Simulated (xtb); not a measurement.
**Frequency calculation, with input and output: C$_{3}$H$_{9}$FGe (part 1 of 2)**

C$_{3}$H$_{9}$FGe, computed with GFN2-xTB (xtb 6.7.1).

The geometry was optimised with GFN2-xTB.

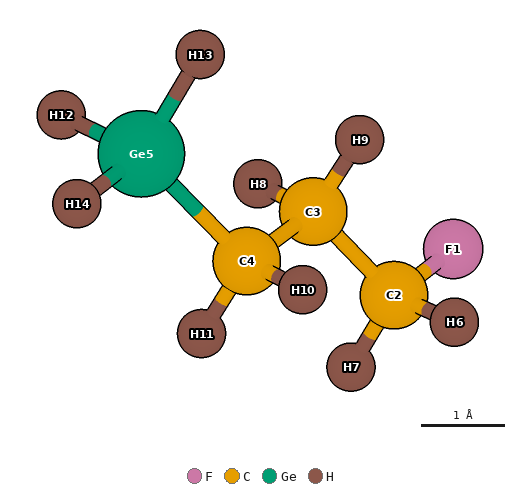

*The structure as given in the input (ball-and-stick view, seen at a tilt; atoms are numbered from 1 in the order of the input). Sticks mark near contacts.*

**Input file (mol.coord)**
```
$coord
     -2.724928379927      3.017741442937      4.306610248977  f
     -2.279954569361      2.630253101083      1.776739399634  c
     -0.442479372081      0.450737475246      1.402800394093  c
      0.075248894283     -0.012037555414     -1.389440030392  c
      2.457305366157     -2.834343522542     -1.916711413685  ge
     -1.517695742471      4.404516959494      1.030297580407  h
     -4.116031369309      2.235224751991      0.905537861659  h
     -1.239509159665     -1.246236584668      2.269372103063  h
      1.318197355494      0.889305114249      2.389520890067  h
      0.846105975040      1.698712607949     -2.248263862251  h
     -1.694687491303     -0.423260857394     -2.367543375237  h
      1.439744539830     -5.232462666476     -0.831271624962  h
      4.932109596228     -2.316615256179     -0.662991513564  h
      2.946574357084     -3.261553907537     -4.664675555071  h
$end
```

**File xtb.inp**
```
$symmetry
   desy=0.3
$end
```

Machine: 1 thread of Intel Xeon @ 2.50GHz (Skylake/Cascade Lake), 189 GiB of memory available, shared host.

Command:
```bash
xtb mol.coord --hess -I xtb.inp -c 0 -P 1 | tee out.txt
```

**Output**
```
* xtb version 6.7.1
   ID    Z sym.   atoms
    1    9 f      1
    2    6 c      2-4
    3   32 ge     5
    4    1 h      6-14

           -------------------------------------------------
          |                Calculation Setup                |
           -------------------------------------------------

          program call               : xtb mol.coord --hess -I xtb.inp -c 0 -P 1
          coordinate file            : mol.coord
          omp threads                :                     1

           -------------------------------------------------
          |                 G F N 2 - x T B                 |
           -------------------------------------------------

      * Hamiltonian:
        H0-scaling (s, p, d)           1.850000    2.230000    2.230000
        zeta-weighting                 0.500000
      * Dispersion:
        s8                             2.700000
        a1                             0.520000
        a2                             5.000000
        s9                             5.000000
      * Repulsion:
        kExp                           1.500000    1.000000
        rExp                           1.000000
      * Coulomb:
        alpha                          2.000000
        third order                    shell-resolved
        anisotropic                    true
        a3                             3.000000
        a5                             4.000000
        cn-shift                       1.200000
        cn-exp                         4.000000
        max-rad                        5.000000

          ...................................................
          :                      SETUP                      :
          :.................................................:
          :  # basis functions                  35          :
          :  # atomic orbitals                  34          :
          :  # shells                           20          :
          :  # electrons                        32          :
          :  max. iterations                   250          :
          :  Hamiltonian                  GFN2-xTB          :
          :  restarted?                      false          :
          :  GBSA solvation                  false          :
          :  PC potential                    false          :
          :  electronic temp.          300.0000000     K    :
          :  accuracy                    1.0000000          :
          :  -> integral cutoff          0.2500000E+02      :
          :  -> integral neglect         0.1000000E-07      :
          :  -> SCF convergence          0.1000000E-05 Eh   :
          :  -> wf. convergence          0.1000000E-03 e    :
          :  Broyden damping             0.4000000          :
          :  net charge                          0          :
          :  unpaired electrons                  0          :
          ...................................................

 iter      E             dE          RMSdq      gap      omega  full diag
   1    -17.7368419 -0.177368E+02  0.353E+00    7.04       0.0  T
   2    -17.7830867 -0.462448E-01  0.469E+00    8.48       1.0  T
   3    -17.8135514 -0.304647E-01  0.284E+00    8.15       1.0  T
   4    -17.8090474  0.450405E-02  0.171E+00    8.40       1.0  T
   5    -17.8172222 -0.817485E-02  0.162E-01    8.18       1.0  T
   6    -17.8172706 -0.484418E-04  0.509E-02    8.15       1.0  T
   7    -17.8172737 -0.309744E-05  0.125E-02    8.14       2.1  T
   8    -17.8172739 -0.132018E-06  0.427E-03    8.14       6.3  T
   9    -17.8172739 -0.486356E-07  0.149E-03    8.14      17.9  T
  10    -17.8172739 -0.202555E-08  0.360E-04    8.14      74.1  T
  11    -17.8172739 -0.111996E-09  0.134E-04    8.14     199.5  T

   *** convergence criteria satisfied after 11 iterations ***

         #    Occupation            Energy/Eh            Energy/eV
      -------------------------------------------------------------
         1        2.0000           -0.8041952             -21.8833
       ...           ...                  ...                  ...
        10        2.0000           -0.4775333             -12.9943
        11        2.0000           -0.4638678             -12.6225
        12        2.0000           -0.4623233             -12.5805
        13        2.0000           -0.4433974             -12.0655
        14        2.0000           -0.4432562             -12.0616
        15        2.0000           -0.4411387             -12.0040
        16        2.0000           -0.4236924             -11.5293 (HOMO)
        17                         -0.1243851              -3.3847 (LUMO)
        18                         -0.1092247              -2.9722
        19                         -0.1084608              -2.9514
        20                          0.0059066               0.1607
        21                          0.0067252               0.1830
       ...                                ...                  ...
        34                          1.1738836              31.9430
      -------------------------------------------------------------
                  HL-Gap            0.2993073 Eh            8.1446 eV
             Fermi-level           -0.2740387 Eh           -7.4570 eV

 SCC (total)                   0 d,  0 h,  0 min,  0.019 sec
 SCC setup                      ...        0 min,  0.000 sec (  0.852%)
 Dispersion                     ...        0 min,  0.000 sec (  0.729%)
 classical contributions        ...        0 min,  0.000 sec (  0.211%)
 integral evaluation            ...        0 min,  0.003 sec ( 14.535%)
 iterations                     ...        0 min,  0.009 sec ( 49.500%)
 molecular gradient             ...        0 min,  0.006 sec ( 32.593%)
 printout                       ...        0 min,  0.000 sec (  1.438%)

         :::::::::::::::::::::::::::::::::::::::::::::::::::::
         ::                     SUMMARY                     ::
         :::::::::::::::::::::::::::::::::::::::::::::::::::::
         :: total energy             -17.656033409143 Eh    ::
         :: gradient norm              0.000024399014 Eh/a0 ::
         :: HOMO-LUMO gap              8.144566277385 eV    ::
         ::.................................................::
         :: SCC energy               -17.817270196598 Eh    ::
         :: -> isotropic ES            0.013880641724 Eh    ::
         :: -> anisotropic ES          0.001446228437 Eh    ::
         :: -> anisotropic XC          0.001697669650 Eh    ::
         :: -> dispersion             -0.007239834443 Eh    ::
         :: repulsion energy           0.161236787455 Eh    ::
         :: add. restraining           0.000000000000 Eh    ::
         :: total charge              -0.000000000000 e     ::
         :::::::::::::::::::::::::::::::::::::::::::::::::::::

           -------------------------------------------------
          |                Numerical Hessian                |
           -------------------------------------------------
step length          :   0.00500
SCC accuracy         :   0.30000
Hessian scale factor :   1.00000
frozen atoms in %    :   0.00000    0
RMS gradient         :   0.00002
estimated CPU  time      0.02 min

writing file <hessian>.

 projected vibrational frequencies (cm⁻¹)
eigval :       -0.00    -0.00    -0.00     0.00     0.00     0.00
eigval :       82.60    89.37   120.65   131.12   253.78   383.67
eigval :      460.59   513.23   657.03   733.76   777.36   813.47
eigval :      859.72   863.13   981.00  1027.90  1060.36  1083.44
eigval :     1163.04  1201.21  1244.28  1264.57  1301.28  1351.77
eigval :     1454.89  1464.68  1483.87  2000.51  2086.21  2089.10
eigval :     2933.84  2943.06  2946.87  2963.68  2965.83  2976.26
           -------------------------------------------------
          |                Property Printout                |
           -------------------------------------------------

    * Orbital Energies and Occupations

         #    Occupation            Energy/Eh            Energy/eV
      -------------------------------------------------------------
         1        2.0000           -0.8041948             -21.8833
       ...           ...                  ...                  ...
         4        2.0000           -0.6008186             -16.3491
         5        2.0000           -0.5792656             -15.7626
         6        2.0000           -0.5518357             -15.0162
         7        2.0000           -0.5388783             -14.6636
         8        2.0000           -0.5261330             -14.3168
         9        2.0000           -0.5087293             -13.8432
        10        2.0000           -0.4775335             -12.9943
        11        2.0000           -0.4638677             -12.6225
        12        2.0000           -0.4623231             -12.5805
        13        2.0000           -0.4433972             -12.0655
        14        2.0000           -0.4432560             -12.0616
        15        2.0000           -0.4411386             -12.0040
        16        2.0000           -0.4236923             -11.5293 (HOMO)
        17                         -0.1243847              -3.3847 (LUMO)
        18                         -0.1092241              -2.9721
        19                         -0.1084603              -2.9514
        20                          0.0059070               0.1607
        21                          0.0067256               0.1830
        22                          0.0216842               0.5901
        23                          0.0454722               1.2374
        24                          0.1098130               2.9882
        25                          0.1359144               3.6984
        26                          0.1467761               3.9940
        27                          0.1735915               4.7237
       ...                                ...                  ...
        34                          1.1738841              31.9430
      -------------------------------------------------------------
                  HL-Gap            0.2993076 Eh            8.1446 eV
             Fermi-level           -0.2740385 Eh           -7.4570 eV

     #   Z          covCN         q      C6AA      α(0)
     1   9 f        0.784    -0.259    11.863     4.068
     2   6 c        3.609     0.109    19.275     6.341
     3   6 c        3.822    -0.061    21.655     6.622
     4   6 c        3.713    -0.097    22.494     6.777
     5  32 ge       3.726     0.089   170.045    23.410
     6   1 h        0.924     0.047     2.360     2.403
     7   1 h        0.924     0.047     2.360     2.403
     8   1 h        0.924     0.051     2.310     2.377
     9   1 h        0.924     0.051     2.310     2.377
    10   1 h        0.924     0.036     2.501     2.473
    11   1 h        0.924     0.036     2.501     2.473
    12   1 h        0.939    -0.016     3.354     2.863
    13   1 h        0.939    -0.016     3.354     2.863
    14   1 h        0.939    -0.016     3.339     2.857

 Mol. C6AA /au·bohr⁶  :       2000.178207
 Mol. C8AA /au·bohr⁸  :      69145.852503
 Mol. α(0) /au        :         70.307075

Wiberg/Mayer (AO) data.
largest (>0.10) Wiberg bond orders for each atom
```
